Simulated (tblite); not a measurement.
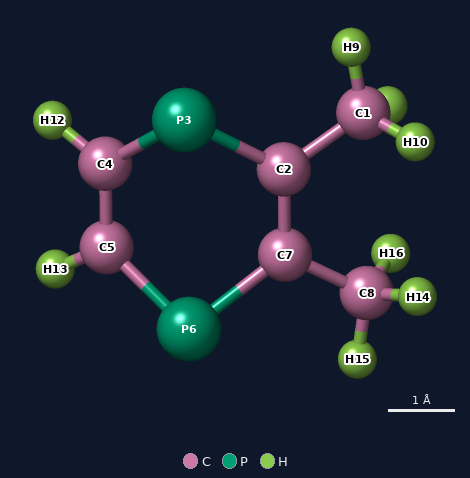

**Figure 1.** The input geometry (ball-and-stick view, seen at a tilt; atoms are numbered from 1 in the order of the input). Bond lengths as drawn: C–C 1.38 to 1.50 Å, C–H 1.08 to 1.11 Å and C–P 1.82 to 1.88 Å.

# Geometry relaxation of C6H8P2 (part 1 of 4)

The run: geometry relaxation of C6H8P2, SMILES Cc1pccpc1C. Method and program: GFN2-xTB geometry optimisation, gas phase (tblite 0.8.0).

Input:
```
{"job": {"kind": "relax", "xc": "GFN2-xTB", "basis": "xTB"}, "charge": 0, "multiplicity": 1}
C     -1.326200     1.415900     0.755700
C     -0.146100     0.779200     0.094300
P      1.480600     1.708300     0.240600
C      2.546700     0.252700     0.484300
C      2.424300    -0.932200    -0.210300
P      1.163100    -1.209100    -1.530600
C     -0.264900    -0.420100    -0.623700
C     -1.591000    -1.103500    -0.766600
H     -1.063600     2.320900     1.313000
H     -2.077300     1.699500     0.003100
H     -1.799900     0.725200     1.466700
H      3.349500     0.351800     1.214500
H      3.131200    -1.733000    -0.040000
H     -2.293100    -0.459600    -1.309400
H     -1.525700    -2.038000    -1.328100
H     -2.015300    -1.349100     0.225000
```

The first line tells a small driver script what to run in tblite; the rest is the geometry in Å.

Machine: 1 CPU thread, shared host.

Run as:
```bash
OMP_NUM_THREADS=1 python <driver script> task.json out
```

What the program printed:
```
step      E/eV     max force
  0    -594.96949    2.776
  1    -595.26037    1.877
  2    -595.46278    1.246
  3    -595.54358    1.161
  4    -595.70749    0.831
  5    -595.77360    0.745
  6    -595.85763    0.420
  7    -595.87478    0.338
  8    -595.89694    0.398
  9    -595.91701    0.385
 10    -595.94978    0.453
 11    -595.98512    0.564
 12    -596.01790    0.492
 13    -596.04087    0.338
 14    -596.06133    0.333
 15    -596.08481    0.337
 16    -596.10447    0.355
 17    -596.11818    0.344
 18    -596.13089    0.337
 19    -596.14583    0.337
 20    -596.16326    0.313
 21    -596.17895    0.217
 22    -596.18714    0.166
 23    -596.19001    0.136
 24    -596.19255    0.122
 25    -596.19605    0.155
 26    -596.19978    0.133
 27    -596.20100    0.065
 28    -596.20143    0.051
 29    -596.20169    0.044
 30    -596.20216    0.048
 31    -596.20267    0.065
 32    -596.20322    0.061
 33    -596.20386    0.069
 34    -596.20479    0.075
 35    -596.20597    0.086
 36    -596.20698    0.063
 37    -596.20751    0.049
 38    -596.20779    0.045
 39    -596.20807    0.040
 40    -596.20841    0.041
 41    -596.20873    0.040
 42    -596.20899    0.040
 43    -596.20926    0.037
 44    -596.20962    0.045
 45    -596.21008    0.048
 46    -596.21058    0.055
 47    -596.21105    0.063
 48    -596.21150    0.059
 49    -596.21197    0.060
 50    -596.21234    0.041
 51    -596.21256    0.030
 52    -596.21268    0.023
 53    -596.21274    0.017
 54    -596.21277    0.009
```

Trajectory as extended XYZ (Å, eV, eV/Å), 50 of the 55 frames kept, from step=0 to step=54:
```
16
Properties=species:S:1:pos:R:3:forces:R:3 step=0 energy=-594.96949
C    -1.3262    1.4159    0.7557   -0.2990   0.2020  -0.0770
C    -0.1461    0.7792    0.0943    1.6490  -0.6640  -0.9410
P     1.4806    1.7083    0.2406   -0.9380  -2.2140   0.9050
C     2.5467    0.2527    0.4843   -0.8790   0.0420  -0.8710
C     2.4243   -0.9322   -0.2103   -1.1840   1.0560  -0.8720
P     1.1631   -1.2091   -1.5306   -0.2760   0.3280   2.7430
C    -0.2649   -0.4201   -0.6237    1.5200   0.9720  -0.0160
C    -1.5910   -1.1035   -0.7666   -0.2420  -0.0410   0.0060
H    -1.0636    2.3209    1.3130    0.1490  -0.1820  -0.1770
H    -2.0773    1.6995    0.0031    0.1060  -0.1450   0.1960
H    -1.7999    0.7252    1.4667    0.1370   0.0810  -0.2460
H     3.3495    0.3518    1.2145   -0.1380   0.1730  -0.3170
H     3.1312   -1.7330   -0.0400   -0.0130   0.0770  -0.2070
H    -2.2931   -0.4596   -1.3094    0.0030  -0.0280   0.2480
H    -1.5257   -2.0380   -1.3281    0.2190   0.1020   0.0550
H    -2.0153   -1.3491    0.2250    0.1870   0.2410  -0.4290
16
Properties=species:S:1:pos:R:3:forces:R:3 step=1 energy=-595.26037
C    -1.3305    1.4187    0.7546    0.3620  -0.1600  -0.3210
C    -0.1225    0.7697    0.0809    0.6060   0.2940  -0.0570
P     1.4672    1.6767    0.2535   -0.7000  -1.3540   0.9260
C     2.5342    0.2533    0.4719   -0.3340   0.3320  -0.1640
C     2.4074   -0.9171   -0.2228   -0.3840   0.0200  -0.5590
P     1.1592   -1.2044   -1.4914   -0.3430  -0.1280   1.8410
C    -0.2432   -0.4062   -0.6239    0.4610  -0.0790  -0.3350
C    -1.5945   -1.1041   -0.7666    0.3970   0.2760  -0.0760
H    -1.0615    2.3183    1.3105    0.1740  -0.1010  -0.1420
H    -2.0758    1.6975    0.0059    0.0210  -0.0900   0.0490
H    -1.7979    0.7263    1.4632    0.1460   0.0290  -0.2120
H     3.3475    0.3543    1.2100   -0.3780   0.1390  -0.5780
H     3.1310   -1.7319   -0.0429   -0.3970   0.5240  -0.3580
H    -2.2931   -0.4600   -1.3059   -0.0110   0.0210   0.1820
H    -1.5226   -2.0366   -1.3273    0.2310   0.0830   0.0300
H    -2.0126   -1.3456    0.2189    0.1490   0.1930  -0.2250
16
Properties=species:S:1:pos:R:3:forces:R:3 step=2 energy=-595.46278
C    -1.3228    1.4158    0.7452    0.5410  -0.1490  -0.2850
C    -0.0939    0.7728    0.0724   -0.7340   0.0270   0.1960
P     1.4412    1.6235    0.2854   -0.1480   0.4040   1.0450
C     2.5186    0.2627    0.4610    0.1400  -0.3880   0.0030
C     2.3882   -0.9088   -0.2444    0.5760   0.1250   0.5540
P     1.1478   -1.2055   -1.4211   -0.5240  -1.1300   0.0220
C    -0.2194   -0.4012   -0.6332   -0.5900  -0.0700   0.0880
C    -1.5854   -1.0968   -0.7686    0.5560   0.2730  -0.2140
H    -1.0557    2.3142    1.3053    0.1800  -0.0920  -0.1600
H    -2.0744    1.6939    0.0087    0.0140  -0.0670  -0.0900
H    -1.7929    0.7277    1.4556    0.2160  -0.0340  -0.2160
H     3.3362    0.3594    1.1919   -0.2950   0.1660  -0.5660
H     3.1201   -1.7170   -0.0542   -0.3780   0.5330  -0.4480
H    -2.2933   -0.4597   -1.2991    0.0240   0.0880   0.0930
H    -1.5147   -2.0336   -1.3261    0.2360   0.1430   0.0230
H    -2.0072   -1.3386    0.2096    0.1830   0.1720  -0.0450
16
Properties=species:S:1:pos:R:3:forces:R:3 step=3 energy=-595.54358
C    -1.3146    1.4139    0.7395    0.2350  -0.0830  -0.1920
C    -0.0960    0.7717    0.0714   -0.6020   0.1290   0.2530
P     1.4327    1.6158    0.3080   -0.0910   0.4980   0.9710
C     2.5160    0.2582    0.4570    0.1120   0.0320   0.1810
C     2.3907   -0.9027   -0.2417    0.2690  -0.1730   0.1690
P     1.1376   -1.2215   -1.4031   -0.3910  -1.0920  -0.0380
C    -0.2205   -0.3987   -0.6332   -0.5150  -0.2050   0.0210
C    -1.5766   -1.0919   -0.7720    0.2570   0.1910  -0.1220
H    -1.0518    2.3117    1.3017    0.2000  -0.0720  -0.1590
H    -2.0737    1.6920    0.0083    0.0510  -0.0670  -0.0890
H    -1.7886    0.7276    1.4506    0.2270  -0.0380  -0.2090
H     3.3299    0.3631    1.1801   -0.1140   0.1680  -0.4070
H     3.1129   -1.7068   -0.0630   -0.1400   0.3090  -0.3600
H    -2.2930   -0.4584   -1.2960    0.0430   0.0970   0.0550
H    -1.5094   -2.0307   -1.3254    0.2480   0.1360  -0.0070
H    -2.0032   -1.3344    0.2064    0.2130   0.1690  -0.0650
16
Properties=species:S:1:pos:R:3:forces:R:3 step=4 energy=-595.70749
C    -1.2943    1.4085    0.7206   -0.6050   0.1960   0.1470
C    -0.1082    0.7717    0.0729    0.1240   0.0060   0.0410
P     1.4047    1.6013    0.3970   -0.0110   0.3960   0.6370
C     2.5077    0.2571    0.4515   -0.3560   0.4660   0.0220
C     2.3927   -0.8933   -0.2422   -0.6820  -0.1120  -0.4620
P     1.1016   -1.2918   -1.3456   -0.0190  -0.7050   0.0110
C    -0.2292   -0.3965   -0.6342    0.0650  -0.1030   0.0150
C    -1.5538   -1.0755   -0.7825   -0.6030  -0.1200   0.0180
H    -1.0347    2.3028    1.2870    0.2030   0.0180  -0.1290
H    -2.0691    1.6845    0.0057    0.0270  -0.0150  -0.1690
H    -1.7701    0.7267    1.4308    0.1350  -0.1160  -0.0650
H     3.3133    0.3782    1.1396    0.6300   0.1890   0.1960
H     3.0953   -1.6758   -0.0953    0.6870  -0.4430  -0.1020
H    -2.2905   -0.4522   -1.2862    0.0190   0.1550  -0.1000
H    -1.4875   -2.0192   -1.3242    0.2130   0.0960  -0.1030
H    -1.9852   -1.3175    0.1938    0.1730   0.0940   0.0410
16
Properties=species:S:1:pos:R:3:forces:R:3 step=6 energy=-595.85763
C    -1.3013    1.4123    0.7052   -0.2610   0.0150   0.0250
C    -0.1100    0.7706    0.0737    0.1890   0.0750   0.0190
P     1.3675    1.5977    0.5382    0.0220  -0.1340   0.0720
C     2.4793    0.2753    0.4446    0.0880  -0.0100   0.0750
C     2.3628   -0.8879   -0.2618   -0.0440  -0.1340   0.0500
P     1.0554   -1.4099   -1.2701    0.0570   0.0390   0.1410
C    -0.2304   -0.3970   -0.6348    0.1370  -0.1130  -0.0430
C    -1.5584   -1.0617   -0.7945   -0.2850  -0.0070   0.0880
H    -1.0038    2.2958    1.2628   -0.0150   0.1500  -0.0320
H    -2.0666    1.6767   -0.0106   -0.1890   0.1080  -0.2520
H    -1.7442    0.7162    1.4076   -0.1560  -0.1570   0.1970
H     3.3289    0.4063    1.0977    0.3720   0.0070  -0.1030
H     3.1111   -1.6567   -0.1420    0.4080   0.0580  -0.0800
H    -2.2898   -0.4338   -1.2832   -0.1530   0.1820  -0.2570
H    -1.4508   -2.0011   -1.3305   -0.0530   0.0100  -0.1680
H    -1.9574   -1.2940    0.1862   -0.1150  -0.0890   0.2670
16
Properties=species:S:1:pos:R:3:forces:R:3 step=7 energy=-595.87478
C    -1.3070    1.4132    0.7042   -0.1110  -0.0270  -0.0220
C    -0.1076    0.7718    0.0745    0.0200  -0.0200   0.0010
P     1.3641    1.5966    0.5557    0.0490  -0.1950   0.0210
C     2.4773    0.2771    0.4451    0.1980  -0.1060   0.0920
C     2.3585   -0.8895   -0.2628    0.1730  -0.1170   0.1730
P     1.0512   -1.4236   -1.2605    0.0470   0.0810   0.1380
C    -0.2288   -0.3992   -0.6354    0.0060  -0.0110   0.0450
C    -1.5643   -1.0604   -0.7945   -0.1280   0.0410   0.0530
H    -1.0004    2.2977    1.2595   -0.0900   0.0940  -0.0520
H    -2.0696    1.6777   -0.0171   -0.1490   0.0830  -0.1740
H    -1.7439    0.7121    1.4084   -0.1550  -0.0760   0.1410
H     3.3380    0.4098    1.0917    0.2400  -0.0240  -0.1970
H     3.1207   -1.6541   -0.1487    0.2630   0.1890  -0.0950
H    -2.2924   -0.4284   -1.2875   -0.1120   0.1150  -0.1910
H    -1.4474   -1.9988   -1.3342   -0.1170   0.0530  -0.1210
H    -1.9561   -1.2929    0.1903   -0.1340  -0.0820   0.1900
16
Properties=species:S:1:pos:R:3:forces:R:3 step=8 energy=-595.89694
C    -1.3169    1.4138    0.7026    0.0560  -0.0640  -0.0780
C    -0.1055    0.7720    0.0754   -0.1910  -0.0640   0.0490
P     1.3620    1.5916    0.5768    0.0720  -0.2670  -0.0250
C     2.4800    0.2770    0.4482    0.2300  -0.1990   0.0590
C     2.3578   -0.8945   -0.2599    0.3130  -0.0230   0.2450
P     1.0477   -1.4385   -1.2471    0.0550   0.1200   0.1660
C    -0.2278   -0.4018   -0.6343   -0.1760   0.0290   0.1140
C    -1.5748   -1.0580   -0.7933    0.0570   0.0930   0.0040
H    -0.9989    2.3019    1.2540   -0.1940  -0.0170  -0.0950
H    -2.0764    1.6808   -0.0287   -0.0360   0.0120  -0.0070
H    -1.7471    0.7059    1.4124   -0.1210   0.0880  -0.0020
H     3.3551    0.4133    1.0802    0.1330  -0.0400  -0.2490
H     3.1392   -1.6471   -0.1588    0.1410   0.2510  -0.1010
H    -2.2977   -0.4195   -1.2970   -0.0120  -0.0110  -0.0370
H    -1.4465   -1.9944   -1.3414   -0.1950   0.1300  -0.0280
H    -1.9578   -1.2936    0.1993   -0.1320  -0.0390  -0.0170
16
Properties=species:S:1:pos:R:3:forces:R:3 step=9 energy=-595.91701
C    -1.3257    1.4133    0.7000    0.1330  -0.0510  -0.0920
C    -0.1064    0.7716    0.0775   -0.2850  -0.1130   0.0880
P     1.3616    1.5815    0.5945    0.0640  -0.2620  -0.0340
C     2.4862    0.2738    0.4520    0.2090  -0.1800   0.0500
C     2.3616   -0.8994   -0.2537    0.3290   0.0090   0.1990
P     1.0464   -1.4485   -1.2315    0.0510   0.1150   0.1760
C    -0.2296   -0.4041   -0.6316   -0.2460   0.0500   0.1660
C    -1.5841   -1.0544   -0.7918    0.1460   0.0950  -0.0440
H    -1.0015    2.3054    1.2474   -0.2560  -0.0930  -0.1160
H    -2.0830    1.6837   -0.0390    0.0580  -0.0590   0.1230
H    -1.7525    0.7021    1.4160   -0.0890   0.2150  -0.1280
H     3.3740    0.4157    1.0659    0.0930  -0.0330  -0.2370
H     3.1595   -1.6371   -0.1693    0.0890   0.2240  -0.0990
H    -2.3027   -0.4119   -1.3062    0.0660  -0.0980   0.1040
H    -1.4496   -1.9880   -1.3484   -0.2380   0.1700   0.0450
H    -1.9620   -1.2949    0.2067   -0.1240   0.0120  -0.2030
16
Properties=species:S:1:pos:R:3:forces:R:3 step=10 energy=-595.94978
C    -1.3390    1.4120    0.6936    0.1750  -0.0070  -0.0800
C    -0.1115    0.7688    0.0828   -0.2890  -0.1410   0.1660
P     1.3607    1.5574    0.6267    0.0290  -0.1840  -0.0260
C     2.4999    0.2663    0.4593    0.1360  -0.0910   0.0410
C     2.3725   -0.9077   -0.2414    0.2680   0.0320   0.0640
P     1.0444   -1.4645   -1.1978    0.0340   0.0720   0.1590
C    -0.2358   -0.4075   -0.6240   -0.2380   0.0110   0.1990
C    -1.5979   -1.0464   -0.7901    0.2040   0.0620  -0.1030
H    -1.0105    2.3093    1.2333   -0.2970  -0.1370  -0.1040
H    -2.0930    1.6872   -0.0542    0.1540  -0.1540   0.2500
H    -1.7632    0.7001    1.4189   -0.0630   0.3480  -0.2700
H     3.4088    0.4197    1.0361    0.0750   0.0010  -0.1680
H     3.1970   -1.6156   -0.1901    0.0540   0.1120  -0.0930
H    -2.3098   -0.4004   -1.3194    0.1410  -0.1640   0.2790
H    -1.4592   -1.9735   -1.3595   -0.2640   0.1560   0.1150
H    -1.9711   -1.2963    0.2144   -0.1210   0.0830  -0.4290
16
Properties=species:S:1:pos:R:3:forces:R:3 step=11 energy=-595.98512
C    -1.3510    1.4105    0.6844    0.1450   0.0510  -0.0350
C    -0.1202    0.7634    0.0918   -0.1510  -0.1440   0.2350
P     1.3581    1.5244    0.6664   -0.0090  -0.0480   0.0010
C     2.5170    0.2570    0.4681    0.0640   0.0250   0.0370
C     2.3883   -0.9165   -0.2279    0.1680   0.0260  -0.0910
P     1.0414   -1.4831   -1.1522    0.0170  -0.0030   0.1010
C    -0.2452   -0.4115   -0.6125   -0.1060  -0.0690   0.1980
C    -1.6099   -1.0359   -0.7902    0.1820   0.0000  -0.1320
H    -1.0254    2.3117    1.2150   -0.2700  -0.0830  -0.0400
H    -2.1019    1.6880   -0.0673    0.1800  -0.2150   0.2620
H    -1.7762    0.7040    1.4167   -0.0710   0.3820  -0.3200
H     3.4498    0.4251    0.9977    0.0540   0.0530  -0.0780
H     3.2408   -1.5884   -0.2167    0.0230  -0.0230  -0.0930
H    -2.3157   -0.3896   -1.3290    0.1530  -0.1330   0.3710
H    -1.4740   -1.9542   -1.3705   -0.2400   0.0530   0.1160
H    -1.9835   -1.2957    0.2149   -0.1360   0.1280  -0.5320
16
Properties=species:S:1:pos:R:3:forces:R:3 step=12 energy=-596.01790
C    -1.3589    1.4098    0.6744    0.0680   0.0920   0.0250
C    -0.1294    0.7556    0.1045    0.0680  -0.1250   0.2660
P     1.3537    1.4901    0.7070   -0.0100   0.0890   0.0400
C     2.5338    0.2489    0.4765    0.0030   0.1010   0.0080
C     2.4060   -0.9236   -0.2176    0.0430   0.0410  -0.1950
P     1.0374   -1.5023   -1.1034    0.0290  -0.0850   0.0240
C    -0.2542   -0.4167   -0.5984    0.0930  -0.1590   0.1700
C    -1.6169   -1.0256   -0.7930    0.0990  -0.0660  -0.1150
H    -1.0437    2.3127    1.1971   -0.1770   0.0630   0.0570
H    -2.1070    1.6844   -0.0753    0.1200  -0.2110   0.1280
H    -1.7897    0.7145    1.4084   -0.1210   0.2880  -0.2340
H     3.4881    0.4319    0.9583    0.0280   0.1100   0.0090
H     3.2810   -1.5618   -0.2449    0.0020  -0.1420  -0.0990
H    -2.3188   -0.3812   -1.3308    0.0940   0.0020   0.3250
H    -1.4917   -1.9356   -1.3789   -0.1690  -0.1130   0.0380
H    -1.9974   -1.2922    0.2049   -0.1710   0.1170  -0.4460
16
Properties=species:S:1:pos:R:3:forces:R:3 step=13 energy=-596.04087
C    -1.3607    1.4109    0.6679    0.0150   0.1010   0.0610
C    -0.1336    0.7480    0.1175    0.2120  -0.1090   0.2400
P     1.3498    1.4689    0.7345    0.0320   0.1510   0.0690
C     2.5443    0.2452    0.4813   -0.0350   0.1070  -0.0430
C     2.4187   -0.9262   -0.2149   -0.0450   0.0730  -0.2040
P     1.0346   -1.5166   -1.0703    0.0610  -0.1330  -0.0330
C    -0.2577   -0.4226   -0.5862    0.2200  -0.1930   0.1460
C    -1.6175   -1.0199   -0.7975    0.0290  -0.1020  -0.0830
H    -1.0585    2.3143    1.1870   -0.0780   0.1940   0.1210
H    -2.1076    1.6775   -0.0773    0.0320  -0.1550  -0.0650
H    -1.8002    0.7272    1.3978   -0.1820   0.1290  -0.0650
H     3.5105    0.4385    0.9325    0.0170   0.1430   0.0600
H     3.3040   -1.5466   -0.2651    0.0000  -0.1930  -0.1020
H    -2.3186   -0.3761   -1.3246    0.0230   0.1560   0.1810
H    -1.5057   -1.9263   -1.3831   -0.0930  -0.2270  -0.0600
H    -2.0093   -1.2872    0.1889   -0.2060   0.0560  -0.2240
16
Properties=species:S:1:pos:R:3:forces:R:3 step=14 energy=-596.06133
C    -1.3604    1.4136    0.6638   -0.0110   0.0790   0.0770
C    -0.1336    0.7393    0.1327    0.2530  -0.0870   0.1910
P     1.3475    1.4556    0.7575    0.0780   0.1410   0.0750
C     2.5517    0.2440    0.4838   -0.0190   0.0920  -0.0820
C     2.4285   -0.9261   -0.2166   -0.0460   0.0740  -0.1650
P     1.0335   -1.5307   -1.0453    0.0890  -0.1370  -0.0600
C    -0.2566   -0.4308   -0.5732    0.2450  -0.1860   0.1280
C    -1.6158   -1.0174   -0.8031   -0.0160  -0.1060  -0.0450
H    -1.0718    2.3192    1.1817   -0.0030   0.2550   0.1310
H    -2.1067    1.6685   -0.0795   -0.0160  -0.0850  -0.2290
H    -1.8120    0.7404    1.3877   -0.2210  -0.0130   0.1020
H     3.5269    0.4467    0.9136   -0.0280   0.1450   0.0700
H     3.3203   -1.5385   -0.2831   -0.0480  -0.1610  -0.0940
H    -2.3175   -0.3692   -1.3151   -0.0030   0.2650   0.0200
H    -1.5186   -1.9238   -1.3871   -0.0290  -0.2520  -0.1300
H    -2.0229   -1.2819    0.1710   -0.2250  -0.0240   0.0130
16
Properties=species:S:1:pos:R:3:forces:R:3 step=15 energy=-596.08481
C    -1.3596    1.4184    0.6615   -0.0360   0.0120   0.0840
C    -0.1295    0.7273    0.1545    0.1780  -0.0560   0.1200
P     1.3481    1.4455    0.7806    0.1110   0.0800   0.0660
C     2.5603    0.2444    0.4849    0.0310   0.0470  -0.1280
C     2.4398   -0.9245   -0.2216    0.0000   0.0680  -0.0870
P     1.0355   -1.5469   -1.0225    0.1000  -0.1080  -0.0640
C    -0.2514   -0.4440   -0.5551    0.1540  -0.1400   0.1120
C    -1.6136   -1.0174   -0.8106   -0.0590  -0.0800   0.0280
H    -1.0880    2.3299    1.1791    0.0550   0.2220   0.0780
H    -2.1053    1.6564   -0.0859    0.0160  -0.0130  -0.3340
H    -1.8304    0.7559    1.3785   -0.2120  -0.1080   0.2300
H     3.5439    0.4584    0.8957   -0.0980   0.1240   0.0530
H     3.3364   -1.5341   -0.3038   -0.1230  -0.0730  -0.0750
H    -2.3154   -0.3568   -1.3033    0.0500   0.3040  -0.1370
H    -1.5349   -1.9266   -1.3938    0.0340  -0.1740  -0.1590
H    -2.0436   -1.2769    0.1504   -0.2000  -0.1060   0.2120
16
Properties=species:S:1:pos:R:3:forces:R:3 step=17 energy=-596.11818
C    -1.3624    1.4250    0.6648   -0.0550  -0.1090   0.0560
C    -0.1194    0.7072    0.1925   -0.0860  -0.0290   0.0300
P     1.3581    1.4389    0.8072    0.0190  -0.0960  -0.0050
C     2.5763    0.2474    0.4804    0.0510   0.0200  -0.1380
C     2.4578   -0.9201   -0.2321    0.0300   0.0290  -0.0020
P     1.0465   -1.5692   -1.0022   -0.0030   0.0400   0.0130
C    -0.2409   -0.4701   -0.5222   -0.1070  -0.0250   0.0950
C    -1.6159   -1.0227   -0.8175   -0.0760   0.0010   0.1510
H    -1.1105    2.3540    1.1788    0.0510  -0.0580  -0.1050
H    -2.0984    1.6384   -0.1100    0.2370   0.0190  -0.1880
H    -1.8678    0.7751    1.3775   -0.0680  -0.0250   0.1690
H     3.5636    0.4798    0.8775   -0.1290   0.0590   0.0050
H     3.3535   -1.5343   -0.3336   -0.1510   0.0590  -0.0350
H    -2.3057   -0.3263   -1.2937    0.2720   0.1120  -0.1790
H    -1.5584   -1.9372   -1.4098    0.0760   0.1390  -0.0400
H    -2.0840   -1.2771    0.1311   -0.0620  -0.1360   0.1720
```
